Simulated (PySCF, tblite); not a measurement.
# C₅H₄FNSe+ (doublet): geometry, infrared bands and EPR parameters

What infrared bands and EPR parameters should C₅H₄FNSe+ (doublet) (`N#CC1=C(F)C[Se+]C1`) show?

Computed with tblite 0.8.0 and PySCF 2.14.0, with density-fitted response routines of our own, on a single molecule in the gas phase. Atoms count from 0, in the outputs and in this text.

**1. The molecule as given**

12 atoms, charge 1, multiplicity 2; geometry from: force field or distance geometry start.

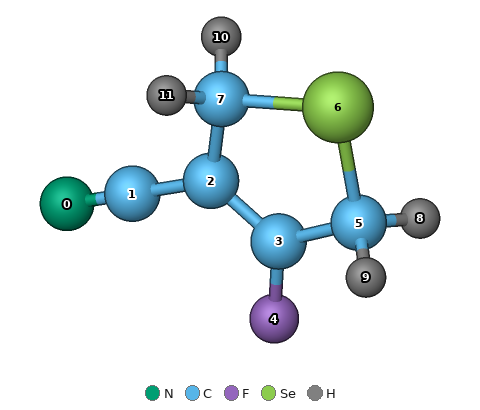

The starting geometry (nitrogen teal, carbon blue, fluorine purple, selenium green, hydrogen grey), atoms numbered.

**2. Optimising the geometry with GFN2-xTB**

Job settings and geometry (Å):

```
{"job": {"kind": "relax", "xc": "GFN2-xTB", "basis": "xTB"}, "charge": 1, "multiplicity": 2}
N      3.072200     1.229800     0.235700
C      2.007500     0.762500     0.133400
C      0.713400     0.162800     0.030100
C     -0.401200     0.889700     0.193100
F     -0.353300     2.204500     0.506100
C     -1.713800     0.189900     0.060100
Se    -1.349900    -1.669600    -0.364400
C      0.558500    -1.273900    -0.291900
H     -2.290800     0.651200    -0.755700
H     -2.277500     0.254800     1.020300
H      1.007200    -1.501100    -1.284900
H      1.028900    -1.901200     0.491900
```

The run is started by

```
$ OMP_NUM_THREADS=1 python probes_run.py task.json out
```

One launch serves the whole session: the jobs run in the order shown.

The program printed:

```text
step      E/eV     max force
  0    -626.14838    2.914
  1    -626.03968    8.376
  2    -626.24150    0.960
  3    -626.25652    0.442
  4    -626.26765    0.277
  5    -626.27779    0.350
  6    -626.28147    0.235
  7    -626.28529    0.111
  8    -626.28668    0.099
  9    -626.28757    0.082
 10    -626.28796    0.059
 11    -626.28823    0.046
 12    -626.28842    0.049
 13    -626.28861    0.035
 14    -626.28874    0.029
 15    -626.28884    0.027
 16    -626.28894    0.040
 17    -626.28911    0.045
 18    -626.28934    0.060
 19    -626.28954    0.049
 20    -626.28967    0.027
 21    -626.28974    0.034
 22    -626.28981    0.028
 23    -626.28987    0.019
 24    -626.28990    0.015
 25    -626.28991    0.010
 26    -626.28992    0.008
```

Step by step: (the energy doesn't fall at every step)

```tsv
step	energy from step 0 (eV)	largest force (eV/Å)
0	0.0000	2.9138
1	0.1087	8.3762
2	-0.0931	0.9602
3	-0.1081	0.4418
4	-0.1193	0.2766
5	-0.1294	0.3499
6	-0.1331	0.2347
7	-0.1369	0.1113
8	-0.1383	0.0993
9	-0.1392	0.0816
10	-0.1396	0.0588
11	-0.1399	0.0464
12	-0.1400	0.0492
13	-0.1402	0.0354
14	-0.1404	0.0295
15	-0.1405	0.0268
16	-0.1406	0.0404
17	-0.1407	0.0455
18	-0.1410	0.0599
19	-0.1412	0.0486
20	-0.1413	0.0269
21	-0.1414	0.0340
22	-0.1414	0.0283
23	-0.1415	0.0188
24	-0.1415	0.0154
25	-0.1415	0.0104
26	-0.1415	0.0079
```

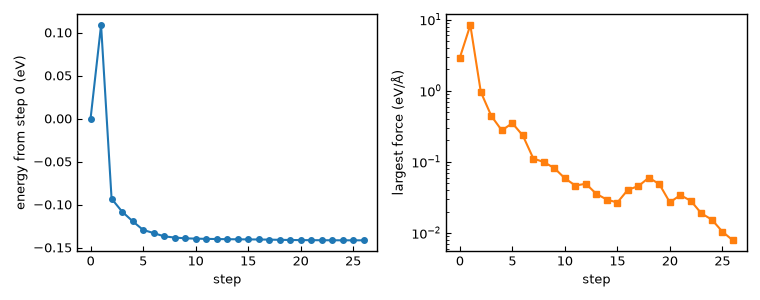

Energy and force, step by step.

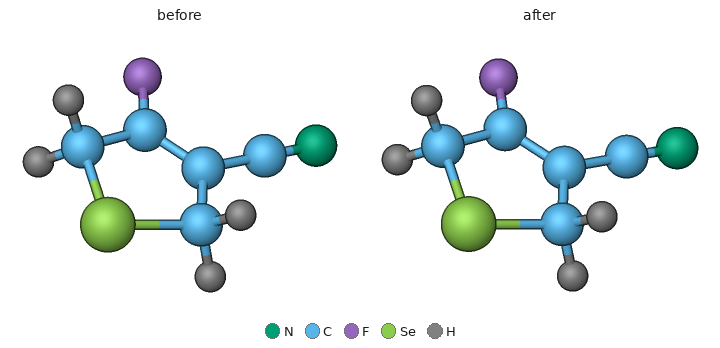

Before and after, at one scale.

Close pairs (by a distance rule), those that changed most:

```tsv
bond	before (Å)	after (Å)	change (Å)
C3–F4	1.352	1.311	-0.041
N0–C1	1.167	1.143	-0.024
C5–H9	1.115	1.098	-0.017
C1–C2	1.430	1.414	-0.016
C7–H10	1.113	1.097	-0.016
C2–C3	1.341	1.352	+0.011
C7–H11	1.109	1.097	-0.011
C2–C7	1.480	1.487	+0.007
```

The next job starts from the end point, and lists it.

**3. Harmonic vibrations with GFN2-xTB**

Job settings and geometry (Å):

```
{"job": {"kind": "ir", "xc": "GFN2-xTB", "basis": "xTB"}, "charge": 1, "multiplicity": 2}
N      3.086476     1.172932     0.219722
C      2.032634     0.736867     0.137028
C      0.734231     0.187671     0.031175
C     -0.404184     0.896129     0.205094
F     -0.439294     2.174842     0.493296
C     -1.712673     0.202904     0.065624
Se    -1.338306    -1.654635    -0.357911
C      0.575025    -1.255365    -0.291538
H     -2.326190     0.665250    -0.719371
H     -2.304933     0.280019     0.987409
H      1.038717    -1.511282    -1.252650
H      1.059695    -1.896017     0.456095
```

The program printed:

```text
mode    cm-1     km/mol
  1      90.9     16.08
  2     121.6      3.16
  3     134.7      8.99
  4     239.3      0.02
  5     301.8      0.06
  6     320.0      2.56
  7     401.7      3.35
  8     431.6     16.74
  9     524.8      8.38
 10     563.6      1.53
 11     628.1      3.99
 12     651.4     17.38
 13     719.0     24.52
 14     726.8      2.40
 15     738.2     12.78
 16     970.6      6.97
 17     997.8      1.96
 18    1059.5     18.96
 19    1119.6      1.33
 20    1122.1      8.38
 21    1231.8     22.17
 22    1288.7    106.71
 23    1324.8    117.94
 24    1336.1     22.17
 25    1579.7    265.58
 26    2356.8     45.77
 27    2881.2     27.07
 28    2891.3     19.51
 29    2915.7     42.84
 30    2923.6     20.31
```

The strongest bands and the atoms that carry them (share of the mass-weighted mode):

```tsv
cm⁻¹	km/mol	atoms
719	24.5	H9 28 %, H8 28 %, C5 24 %
1232	22.2	C2 47 %, C7 22 %, C3 10 %
1289	106.7	C3 49 %, C2 20 %, F4 11 %
1325	117.9	H8 46 %, H9 46 %
1580	265.6	C3 51 %, C2 44 %
2357	45.8	C1 60 %, N0 40 %
2881	27.1	H9 46 %, H8 46 %
2916	42.8	H8 48 %, H9 47 %
```

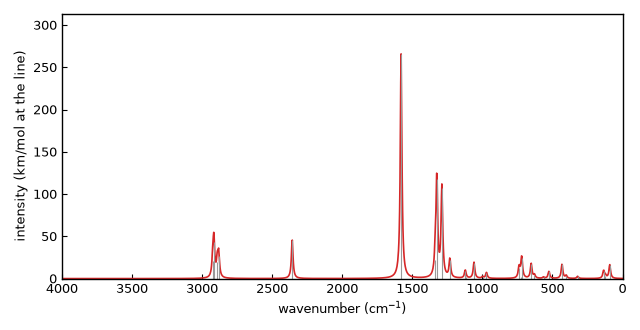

The infrared spectrum from these modes, unscaled. Lines are broadened to a width of 14 cm⁻¹ (Lorentzian).

**4. EPR parameters: B3LYP/def2-TZVP-core+pcH-1**

The job, as its differences from that of step 3:

```diff
@@ -1,2 +1,2 @@
-{"job": {"kind": "ir", "xc": "GFN2-xTB", "basis": "xTB"}, "charge": 1, "multiplicity": 2}
+{"job": {"kind": "epr", "basis": "pcH-1"}, "charge": 1, "multiplicity": 2}
 N      3.086476     1.172932     0.219722
```

Level: UKS B3LYP, def2-TZVP-core on Se, pcH-1 on C F H N, non-relativistic, mean-field spin-orbit, GIAO.

The program printed:

```text
UKS, coarse grid
  cycle   1  E = -2748.61972365  |g| = 1.56e+00
  cycle   2  E = -2747.25329477  |g| = 1.69e+00
  cycle   3  E = -2747.86106624  |g| = 1.40e+00
  cycle   4  E = -2748.73003075  |g| = 3.18e-01
  cycle   5  E = -2748.69863746  |g| = 3.96e-01
  cycle   6  E = -2748.78345363  |g| = 9.11e-02
  cycle   7  E = -2748.78897655  |g| = 3.76e-02
  cycle   8  E = -2748.78942324  |g| = 1.83e-02
  cycle   9  E = -2748.78955953  |g| = 8.16e-03
  cycle  10  E = -2748.78959441  |g| = 4.83e-03
  cycle  11  E = -2748.78960152  |g| = 3.36e-03
  cycle  12  E = -2748.78960586  |g| = 2.11e-03
  cycle  13  E = -2748.78960949  |g| = 1.21e-03
  cycle  14  E = -2748.78960903  |g| = 4.57e-04
UKS, final grid
  cycle   1  E = -2748.78962606  |g| = 8.45e-04
  cycle   2  E = -2748.78962303  |g| = 2.38e-03
  cycle   3  E = -2748.78962656  |g| = 1.55e-04
  cycle   4  E = -2748.78962657  |g| = 8.74e-05
  cycle   5  E = -2748.78962657  |g| = 4.99e-05
  cycle   6  E = -2748.78962657  |g| = 2.72e-05
E = -2748.78962657 Eh   <S^2> = 0.7527 (exact 0.7500)
g shifts (ppm)      1          2          3
  rmc          -230       -230       -230
  gc            -21         38         43
  oz_so         647      53708     100717
  total         397      53517     100531
hyperfine (MHz)  atom isotope    a_iso     a_fc   dipolar eigenvalues
    0   14N       0.74       0.87     -2.10     -1.83      3.93
    1   13C      -6.24      -6.37     -1.42     -0.76      2.18
    2   13C       3.30       2.93     -6.80     -6.04     12.84
    3   13C       0.43       0.43     -5.70     -4.94     10.65
    4   19F      12.69       9.54    -27.58    -26.11     53.69
    5   13C     -18.11     -19.67     -4.51     -3.72      8.23
    6  77Se      13.49      29.21   -327.74   -312.44    640.18
    7   13C     -18.24     -20.01     -5.08     -4.14      9.22
    8    1H     123.34     123.25     -4.73     -2.27      7.00
    9    1H     123.40     123.31     -4.73     -2.27      7.00
   10    1H     129.32     129.23     -5.03     -2.34      7.36
   11    1H     129.42     129.33     -5.03     -2.34      7.36
```

Run time: 2.8 min. Hardware: 1 thread of Arm Neoverse V2, shared host; peak memory 1.3 GiB.

Principal g values 2.00272, 2.05584, 2.10285; g(iso) = 2.05380, against 2.00232 for a free electron.

Hyperfine couplings; where a row names several nuclei, a(iso) is their mean (it holds for fast rotation or exchange) and the dipolar term the largest among them:

```tsv
nuclei	isotope	a(iso) (MHz)	a(iso) (G, at g = 2.0023)	largest dipolar term (MHz)
H10, H11	1H	129.4	46.2	7.4
H8, H9	1H	123.4	44.0	7.0
C7	13C	-18.2	-6.5	9.2
C5	13C	-18.1	-6.5	8.2
Se6	77Se	13.5	4.8	640.2
F4	19F	12.7	4.5	53.7
C1	13C	-6.2	-2.2	2.2
C2	13C	3.3	1.2	12.8
N0	14N	0.7	0.3	3.9
C3	13C	0.4	0.2	10.6
```

Mulliken spin populations:

```tsv
atom	value (e)
N0	0.04
C1	-0.02
C2	0.09
C3	0.06
F4	0.01
C5	-0.04
Se6	0.71
C7	-0.04
H8	0.05
H9	0.05
H10	0.05
H11	0.05
```

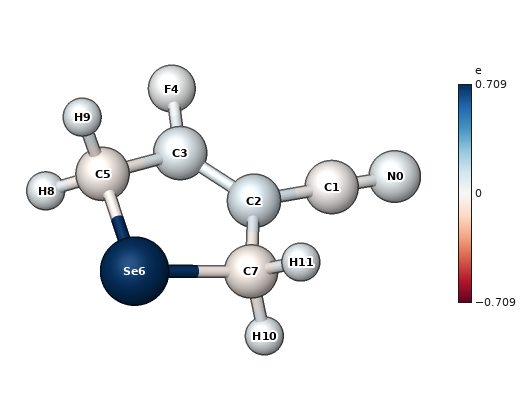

Mulliken spin populations, as colours on the atoms.

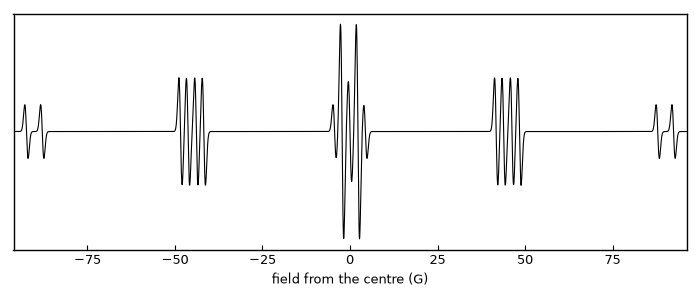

First-order isotropic spectrum (first derivative, main isotopes with spin only, couplings over 0.8 MHz, Gaussian width 0.5 G; couplings of the frozen geometry, rotation of groups not averaged beyond the rows shown).

Orbitals, density, ELF and potential are computed afterwards from the orbital file.

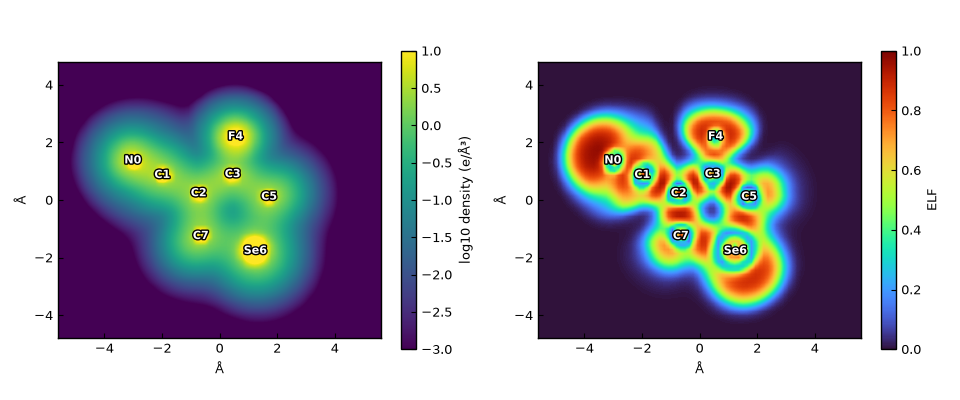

Density (left) and ELF (right) in a plane through or near 8 of the atoms.

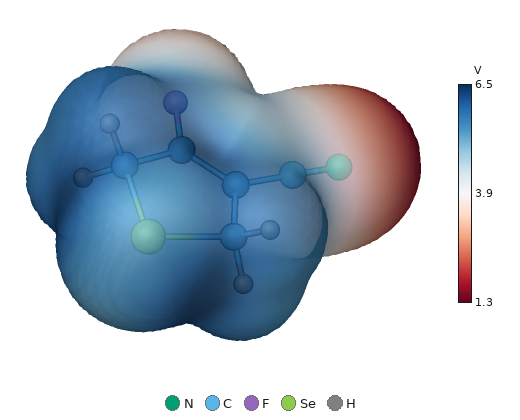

The potential that a unit positive charge feels on the 0.002 e/bohr³ surface, from 1.30 V near N0 to 6.50 V near Se6.

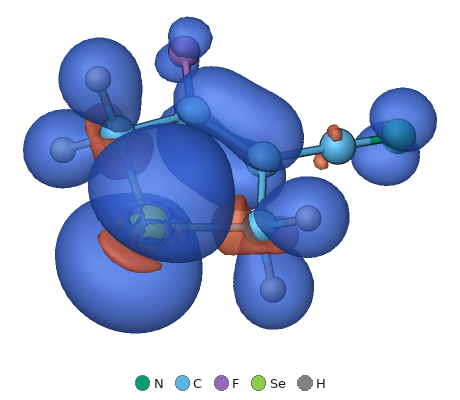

Spin density at ±0.01 e/Å³ (alpha excess blue, beta excess red).

**5. What came out**

| quantity | value |
| --- | --- |
| strongest single infrared mode (GFN2-xTB) | 1580 cm⁻¹, 266 km/mol |
| zero-point energy (GFN2-xTB) | 46.6 kcal/mol |
| g(iso) (B3LYP) | 2.05380 |
| ⟨S²⟩ | 0.753 (exact 0.75) |
| largest a(iso) (averaged by class) | 1H on H10, H11, 129.4 MHz |

What this shows: Relaxing lowered the energy by 0.142 eV in 26 steps; the close pair that moved most is C3–F4, from 1.352 to 1.311 Å. No mode is imaginary among the 30: a minimum at this level. The strongest single mode, at 1580 cm⁻¹, moves mainly C3 and C2. GFN2-xTB is a fitted tight-binding method: band positions and strengths are rough. Its intensities can rank the bands wrongly. Se6 carries the largest spin population, 0.71 e. The isotropic g lies 51.5 ppt above the free-electron value. The hyperfine terms hold no scalar relativity, which the heavier nuclei need.
